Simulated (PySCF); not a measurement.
# Geometry relaxation of C₂H₁₀OSi₂

The run: geometry relaxation of C₂H₁₀OSi₂. Method and program: PBE0-D3(BJ)/def2-SVP geometry optimisation, gas phase (PySCF 2.14.0).

It belongs to a series of runs on one base structure; here: H on Si replaced by CH2OCH3.

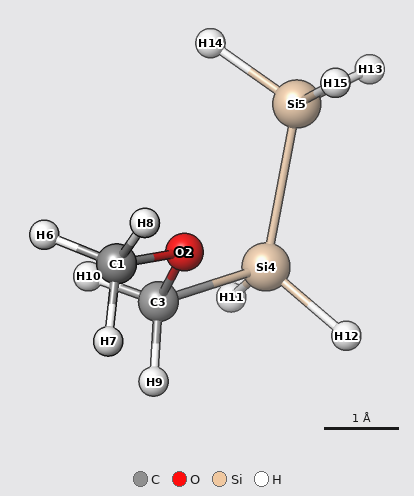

*The structure as given in the input (ball-and-stick view, seen at a tilt; atoms are numbered from 1 in the order of the input).*

Bond lengths as drawn: C–H 1.08 to 1.12 Å, C–O 1.37 to 1.41 Å, C–Si 1.96 Å, H–Si 1.44 to 1.48 Å and Si–Si 2.29 Å.

Results in brief

- outcome: converged
- total energy: −735.689672 hartree
- dipole moment: 1.83 D
- point group: C1
- hardware: 1 CPU thread, shared host
- wall time: 46 s
- peak memory: 0.55 GiB

The input
```
{"job": {"xc": "PBE0", "basis": "def2-SVP", "d3": "d3bj", "grid": 1, "shake": 0.01, "kind": "geom"}, "charge": 0, "multiplicity": 1}
C     -2.063120     0.949010    -0.655110
O     -0.846400     0.643240    -0.102850
C     -0.824540    -0.632360     0.499800
Si     1.029300    -0.777220     1.121100
Si     2.318090     0.083630    -0.565690
H     -2.364230     0.270260    -1.453080
H     -2.863720     0.970160     0.103220
H     -1.974530     1.979150    -1.086790
H     -1.551330    -0.683600     1.331930
H     -1.069120    -1.408180    -0.214930
H      1.191170    -2.200450     1.476000
H      1.071590    -0.060520     2.412180
H      3.715680    -0.084360    -0.250130
H      2.090670    -0.577850    -1.836940
H      2.125170     1.511690    -0.785950
```

The first line tells a small driver script what to run in PySCF; the rest is the geometry in Å.

Launch command:
```bash
OMP_NUM_THREADS=1 python <driver script> task.json out
```

Log
```
step   0  E = -735.68071450  max force = 0.036675
step   1  E = -735.68894717  max force = 0.006402
step   2  E = -735.68945281  max force = 0.003240
step   3  E = -735.68959654  max force = 0.001180
step   4  E = -735.68962935  max force = 0.000479
step   5  E = -735.68964829  max force = 0.000490
step   6  E = -735.68965977  max force = 0.000560
step   7  E = -735.68967203  max force = 0.000303
optimisation converged
```

Trajectory as extended XYZ (Å, eV, eV/Å), 8 frames, from step=0 to step=7
```
15
Properties=species:S:1:pos:R:3:forces:R:3 step=0 energy=-20018.89191
C    -2.0631    0.9490   -0.6551   -0.3477   1.6092  -0.2501
O    -0.8464    0.6432   -0.1028    0.4835  -0.4919   0.2194
C    -0.8245   -0.6324    0.4998    1.3117   0.9300   0.6341
Si    1.0293   -0.7772    1.1211   -1.8859  -0.2810   0.1480
Si    2.3181    0.0836   -0.5657   -0.1051   0.1910   0.0961
H    -2.3642    0.2703   -1.4531   -0.1072  -0.4582  -0.4228
H    -2.8637    0.9702    0.1032   -0.1900  -0.0296   0.1045
H    -1.9745    1.9791   -1.0868   -0.1759  -0.5714   0.1738
H    -1.5513   -0.6836    1.3319   -0.0081  -0.1067   0.0823
H    -1.0691   -1.4082   -0.2149   -0.1978  -0.6617  -0.5526
H     1.1912   -2.2005    1.4760    0.4048  -0.4349  -0.0659
H     1.0716   -0.0605    2.4122    0.2600   0.3539   0.2064
H     3.7157   -0.0844   -0.2501    1.0966  -0.1996   0.2726
H     2.0907   -0.5778   -1.8369   -0.2875  -0.5333  -0.6954
H     2.1252    1.5117   -0.7860   -0.2514   0.6842   0.0496
15
Properties=species:S:1:pos:R:3:forces:R:3 step=1 energy=-20019.11593
C    -2.3302    0.6378   -0.5210    0.1316  -0.2868   0.0429
O    -1.1095    0.2753    0.0627   -0.0550   0.1483  -0.0404
C    -1.1204   -0.9887    0.6620   -0.0644  -0.3292  -0.0667
Si    0.5883   -1.2722    1.4747    0.0796   0.2243  -0.2119
Si    2.1257   -0.4754   -0.1057   -0.0241  -0.0168  -0.0385
H    -2.6326   -0.0804   -1.3121    0.0175   0.0534   0.0568
H    -3.1447    0.6811    0.2287    0.0075   0.0200  -0.0049
H    -2.2086    1.6273   -0.9761    0.0253   0.0949  -0.0097
H    -1.9244   -1.0710    1.4225   -0.0357  -0.0081   0.0177
H    -1.3217   -1.7930   -0.0895    0.0705   0.1446   0.1669
H     0.8157   -2.7211    1.7638   -0.0986  -0.0336   0.0428
H     0.6984   -0.4857    2.7411   -0.0280  -0.0487   0.0459
H     3.5651   -0.7009    0.2550   -0.1017  -0.0346   0.0314
H     1.8501   -1.1844   -1.3993    0.0364   0.0719   0.0215
H     1.9073    0.9920   -0.2755    0.0393   0.0004  -0.0537
15
Properties=species:S:1:pos:R:3:forces:R:3 step=2 energy=-20019.12969
C    -2.3196    0.6274   -0.5186    0.0653   0.0033  -0.0199
O    -1.1081    0.2753    0.0794   -0.0597   0.0546  -0.0232
C    -1.1256   -0.9911    0.6739   -0.0309  -0.1666   0.0745
Si    0.5825   -1.2575    1.4676    0.1029   0.0777  -0.0799
Si    2.1171   -0.4669   -0.1187   -0.0389   0.0051  -0.0018
H    -2.6057   -0.0861   -1.3168    0.0004   0.0077   0.0042
H    -3.1446    0.6643    0.2193   -0.0078   0.0097  -0.0009
H    -2.1953    1.6242   -0.9642   -0.0248   0.0041  -0.0008
H    -1.9299   -1.0778    1.4352   -0.0067   0.0149  -0.0170
H    -1.3176   -1.7933   -0.0725    0.0092   0.0375   0.0078
H     0.7838   -2.7119    1.7560   -0.0183  -0.0121   0.0350
H     0.6934   -0.4846    2.7431   -0.0031  -0.0280   0.0188
H     3.5410   -0.7271    0.2610   -0.0114  -0.0300   0.0300
H     1.8491   -1.1592   -1.4192    0.0046   0.0255  -0.0062
H     1.9381    1.0052   -0.2940    0.0191  -0.0034  -0.0205
15
Properties=species:S:1:pos:R:3:forces:R:3 step=3 energy=-20019.13360
C    -2.3255    0.6252   -0.5212    0.0091   0.0189   0.0026
O    -1.1220    0.2804    0.0939    0.0003   0.0280   0.0004
C    -1.1316   -0.9902    0.6861   -0.0149   0.0101   0.0607
Si    0.5865   -1.2470    1.4622    0.0009   0.0016  -0.0299
Si    2.1213   -0.4651   -0.1258   -0.0189   0.0036   0.0064
H    -2.5926   -0.0850   -1.3278   -0.0079  -0.0096  -0.0174
H    -3.1632    0.6508    0.2030   -0.0094   0.0005   0.0005
H    -2.2079    1.6273   -0.9585    0.0014  -0.0183   0.0065
H    -1.9349   -1.0810    1.4479    0.0116   0.0034  -0.0073
H    -1.3207   -1.7877   -0.0621   -0.0051  -0.0244  -0.0416
H     0.7746   -2.7045    1.7516    0.0191   0.0057   0.0137
H     0.7068   -0.4883    2.7456    0.0021  -0.0027  -0.0009
H     3.5318   -0.7650    0.2714    0.0156  -0.0172   0.0133
H     1.8533   -1.1400   -1.4341   -0.0087   0.0013  -0.0103
H     1.9825    1.0111   -0.3009    0.0049  -0.0011   0.0033
15
Properties=species:S:1:pos:R:3:forces:R:3 step=4 energy=-20019.13449
C    -2.3302    0.6240   -0.5222   -0.0079   0.0159  -0.0054
O    -1.1296    0.2880    0.1027    0.0011  -0.0032   0.0157
C    -1.1349   -0.9851    0.6919    0.0036   0.0246   0.0132
Si    0.5876   -1.2425    1.4587   -0.0227  -0.0170  -0.0046
Si    2.1244   -0.4673   -0.1281    0.0026  -0.0031   0.0021
H    -2.5841   -0.0850   -1.3347   -0.0007  -0.0050  -0.0037
H    -3.1761    0.6407    0.1932    0.0017  -0.0036   0.0002
H    -2.2167    1.6282   -0.9545   -0.0002  -0.0018  -0.0022
H    -1.9362   -1.0791    1.4548    0.0063  -0.0033  -0.0002
H    -1.3240   -1.7799   -0.0603   -0.0029  -0.0113  -0.0165
H     0.7756   -2.7002    1.7483    0.0175   0.0048   0.0041
H     0.7158   -0.4899    2.7450    0.0002   0.0089  -0.0047
H     3.5291   -0.7908    0.2747    0.0049  -0.0069  -0.0013
H     1.8507   -1.1315   -1.4409   -0.0068   0.0002  -0.0036
H     2.0069    1.0113   -0.2974    0.0033   0.0009   0.0070
15
Properties=species:S:1:pos:R:3:forces:R:3 step=5 energy=-20019.13501
C    -2.3337    0.6249   -0.5231   -0.0129  -0.0024  -0.0075
O    -1.1367    0.2966    0.1128    0.0060  -0.0129   0.0187
C    -1.1379   -0.9792    0.6970    0.0079   0.0194  -0.0252
Si    0.5874   -1.2396    1.4562   -0.0163  -0.0167   0.0140
Si    2.1271   -0.4717   -0.1298    0.0104  -0.0050  -0.0011
H    -2.5728   -0.0834   -1.3412    0.0014   0.0024   0.0034
H    -3.1873    0.6303    0.1835    0.0029  -0.0001  -0.0003
H    -2.2254    1.6316   -0.9506    0.0033   0.0012   0.0002
H    -1.9368   -1.0780    1.4612   -0.0015  -0.0071   0.0041
H    -1.3271   -1.7711   -0.0595   -0.0011   0.0041   0.0046
H     0.7787   -2.6970    1.7458    0.0054   0.0017  -0.0008
H     0.7229   -0.4898    2.7434   -0.0025   0.0127  -0.0070
H     3.5273   -0.8177    0.2723   -0.0027  -0.0005  -0.0094
H     1.8435   -1.1242   -1.4466   -0.0036   0.0016   0.0004
H     2.0295    1.0094   -0.2902    0.0033   0.0017   0.0060
15
Properties=species:S:1:pos:R:3:forces:R:3 step=6 energy=-20019.13532
C    -2.3347    0.6264   -0.5231   -0.0059  -0.0058  -0.0058
O    -1.1409    0.3028    0.1217    0.0011  -0.0104   0.0105
C    -1.1397   -0.9753    0.7002    0.0073   0.0032  -0.0288
Si    0.5865   -1.2384    1.4558   -0.0026  -0.0109   0.0171
Si    2.1280   -0.4763   -0.1313    0.0068  -0.0035  -0.0019
H    -2.5623   -0.0802   -1.3461    0.0027   0.0038   0.0060
H    -3.1944    0.6235    0.1759    0.0034   0.0013   0.0009
H    -2.2284    1.6352   -0.9456    0.0010   0.0050  -0.0004
H    -1.9375   -1.0788    1.4650   -0.0040  -0.0072   0.0037
H    -1.3287   -1.7643   -0.0597    0.0007   0.0093   0.0104
H     0.7799   -2.6954    1.7456   -0.0037  -0.0004  -0.0002
H     0.7265   -0.4874    2.7420   -0.0039   0.0106  -0.0067
H     3.5257   -0.8395    0.2643   -0.0040   0.0009  -0.0098
H     1.8329   -1.1181   -1.4510   -0.0019   0.0028   0.0012
H     2.0456    1.0068   -0.2824    0.0029   0.0013   0.0038
15
Properties=species:S:1:pos:R:3:forces:R:3 step=7 energy=-20019.13566
C    -2.3332    0.6298   -0.5222    0.0035  -0.0077   0.0017
O    -1.1441    0.3094    0.1335   -0.0014  -0.0006  -0.0035
C    -1.1410   -0.9720    0.7033    0.0009  -0.0141  -0.0156
Si    0.5851   -1.2380    1.4572    0.0135  -0.0022   0.0102
Si    2.1270   -0.4830   -0.1336   -0.0005  -0.0001  -0.0016
H    -2.5473   -0.0734   -1.3515    0.0012   0.0038   0.0042
H    -3.1999    0.6175    0.1678    0.0007   0.0028   0.0009
H    -2.2282    1.6418   -0.9378   -0.0003   0.0041   0.0006
H    -1.9385   -1.0827    1.4676   -0.0045  -0.0035  -0.0003
H    -1.3287   -1.7568   -0.0614    0.0027   0.0102   0.0077
H     0.7787   -2.6945    1.7488   -0.0103  -0.0013   0.0035
H     0.7285   -0.4823    2.7402   -0.0039   0.0046  -0.0038
H     3.5227   -0.8683    0.2473   -0.0024   0.0004  -0.0063
H     1.8132   -1.1090   -1.4567   -0.0009   0.0035   0.0009
H     2.0642    1.0025   -0.2712    0.0018   0.0002   0.0014
```

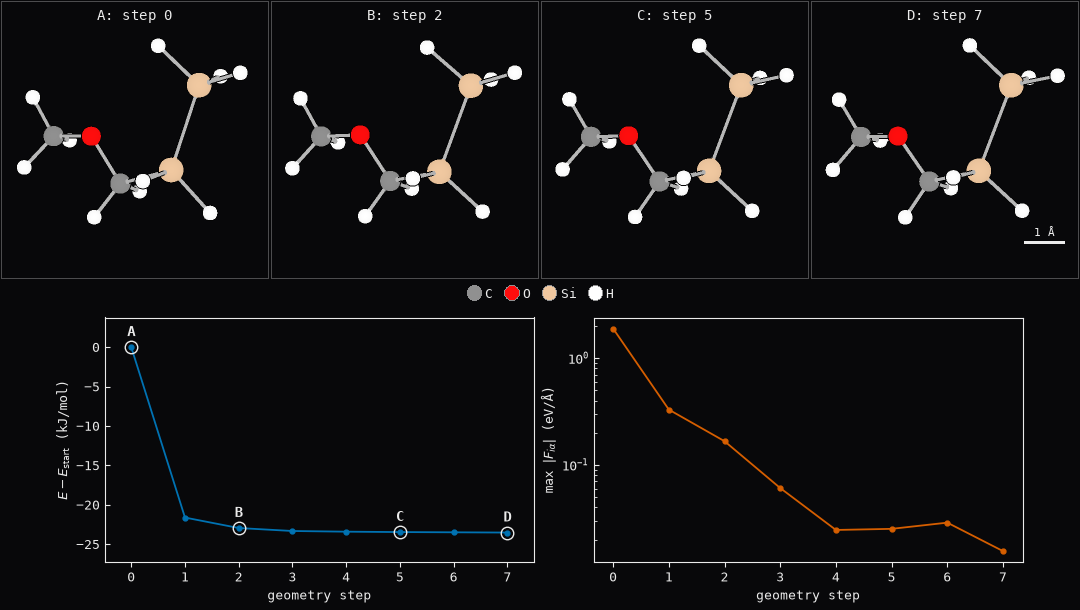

*Frames of the relaxation (ball-and-stick view, seen at a tilt) above the curves, on which the letters mark them (steps are counted from 0).*

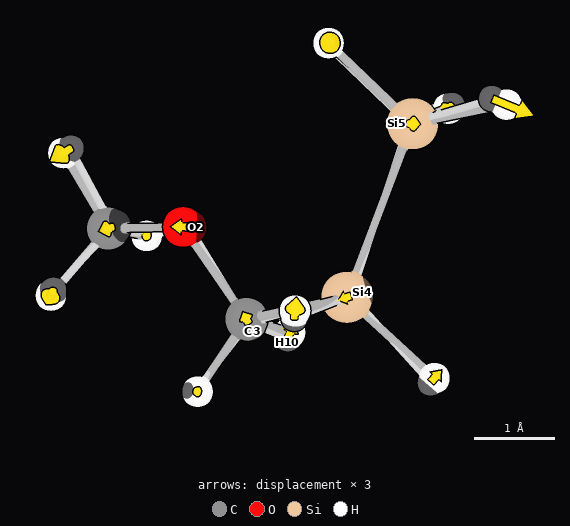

*Start (faint) and end (solid) with the displacements as yellow arrows, magnified 3 times (ball-and-stick view, seen at a tilt). The two geometries are laid on each other by the best rigid fit.*

Over 7 geometry steps the energy falls by 23.5 kJ/mol. Largest force component: 1.9 eV/Å at the start, 0.016 eV/Å at the end. H13 moves most after the best rigid fit: 0.20 Å. By element the largest moves are H 0.20 Å, O 0.09 Å, C 0.08 Å, Si 0.07 Å. Distances before and after: C3–Si4 1.961 → 1.902 Å, Si5–H13 1.443 → 1.497 Å, Si4–Si5 2.291 → 2.341 Å, Si5–H14 1.451 → 1.497 Å. Among the angles that change: Si5–Si4–H11 118.5° → 111.1°, Si5–Si4–H12 116.4° → 110.9°, C3–Si4–H12 105.6° → 110.9°. (Atoms are counted from 1 in the order of the input.)

Hardware: one thread of Arm Neoverse V2. The machine was shared with other jobs.
